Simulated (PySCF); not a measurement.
# V(NMe)F3 (CH3F3NV): electronic structure

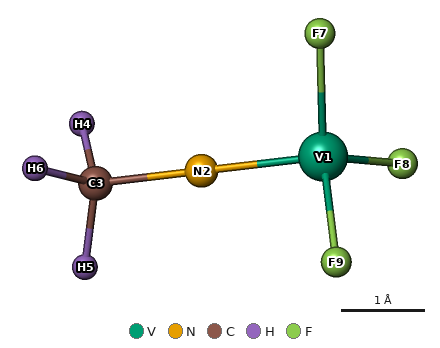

The molecule, with its atoms numbered as below. No frequency check shows the geometry to be a minimum.

Cartesian coordinates (Å):

```
V1       0.4334   -0.0002   -0.0001
N2      -1.1623    0.0010   -0.0001
C3      -2.5501   -0.0007    0.0000
H4      -2.9203    1.0265    0.1395
H5      -2.9218   -0.3917   -0.9535
H6      -2.9208   -0.6291    0.8212
F7       0.8247    0.4079    1.5623
F8       0.8233    1.1488   -1.1348
F9       0.8223   -1.5574   -0.4279
```

## 1. Bonding charge

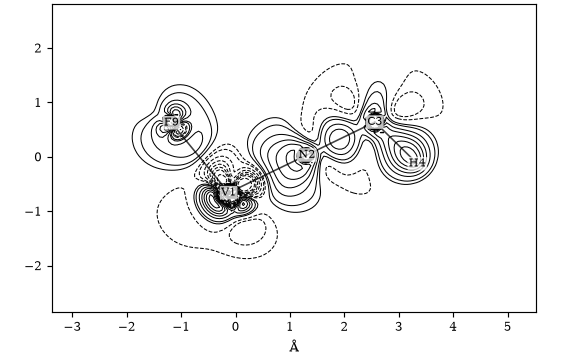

Deformation density (molecule less spherical, spin-averaged free atoms) in the plane of V1, N2, C3, H4 and F9; contours at ±0.05 to ±0.8 e/Å³; solid lines: gain, dashed lines: loss.

Method: PBE/def2-SVPD; geometry: GFN2-xTB; program: PySCF. This is a single-reference result, which may miss multireference character in this system.

> How much density has each bond in this plane gained at its critical point, relative to the free atoms?

C3–H4: +0.65 e/Å³ at the bond critical point (bond length 1.10 Å). N2–C3: +0.28 e/Å³ at the bond critical point (bond length 1.39 Å). V1–N2: +0.22 e/Å³ at the bond critical point (bond length 1.60 Å). V1–F9: +0.08 e/Å³ at the bond critical point (bond length 1.66 Å); up to 0.6 Å beside the axis the gain reaches +0.27 e/Å³. In all, 2.0 electrons gather in the regions of gain relative to the promolecule. A small or negative value marks a very polar bond, one between electron-rich atoms, whose free-atom densities already overlap strongly, a long bond to a heavier atom, or a closed-shell contact such as a hydrogen bond.

> Where do the Hirshfeld charges lie?

The highest Hirshfeld charge is on V1 (+0.60 e), the lowest on F7, F8 and F9 (−0.19 e).

| atom | charge (e) |
| --- | --- |
| V1 | +0.60 |
| N2 | −0.19 |
| C3 | −0.02 |
| H4 | +0.06 |
| H5 | +0.06 |
| H6 | +0.06 |
| F7 | −0.19 |
| F8 | −0.19 |
| F9 | −0.19 |

## 2. Bond critical points

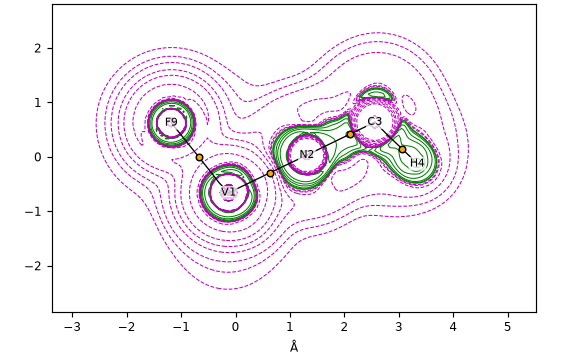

Negative Laplacian of the density (−∇²ρ) in the plane of V1, N2, C3, H4 and F9 (solid green lines positive, dashed magenta lines negative, contours at ±0.02 to ±8 a.u.), with bond paths and bond critical points (dots).

> At which bond critical points in this plane is charge locally concentrated, and at which depleted?

Concentrated (∇²ρ < 0): N2–C3 (−0.82 a.u.); C3–H4 (−0.98 a.u.). Depleted (∇²ρ > 0): V1–N2 (+0.88 a.u., H = −0.190); V1–F9 (+1.24 a.u., H = −0.058). A positive Laplacian with negative H is typical of metal–ligand bonds.

> Where along N2–C3 does the critical point lie?

0.88 Å from N2 and 0.51 Å from C3.

## 3. Local ionisation energy

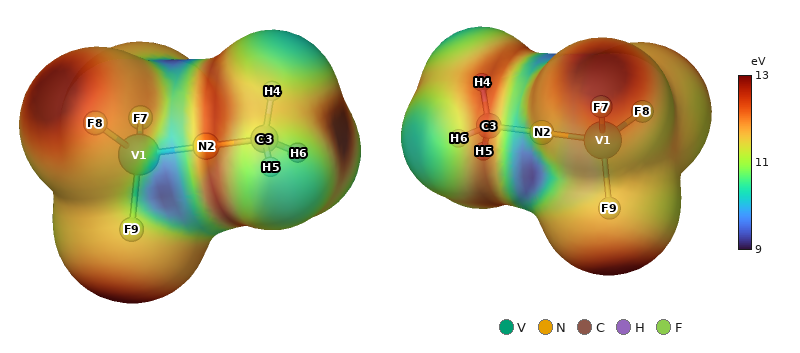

Average local ionisation energy on the surface of electron density 0.001 a.u. (back view left, front view right).

> Locate the minima of the map.

The lowest value is 9.3 eV, 2.0 Å from N2. Further minima include 9.5 eV, 2.0 Å from N2; 10.3 eV, 1.4 Å from H4, and at like points elsewhere. For comparison, the highest occupied orbital lies at −6.8 eV.

## 4. Localised orbitals

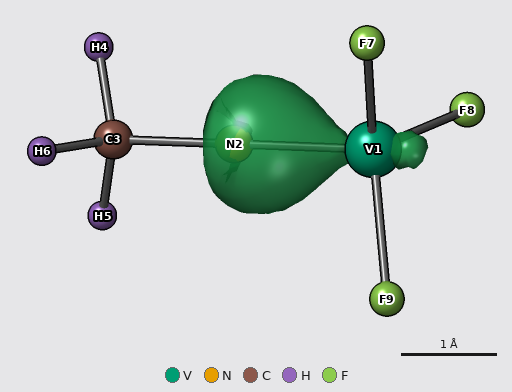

Intrinsic bond orbitals (IBO), occupied; each surface holds about 70 % of the orbital's density. Energies are diagonal elements of the Fock matrix.

Level of theory: BLYP/def2-TZVP (PySCF), at a geometry from GFN2-xTB. This is a single-reference result, which may miss multireference character in this system.

> What does this orbital represent?

σ bond N2–V1 (N2 74 %, V1 25 %; −17.6 eV).

The PySCF runs shown took 26 s and 38 s on 1 thread of Intel(R) Xeon(R) 6975P-C (Granite Rapids), on a shared host.
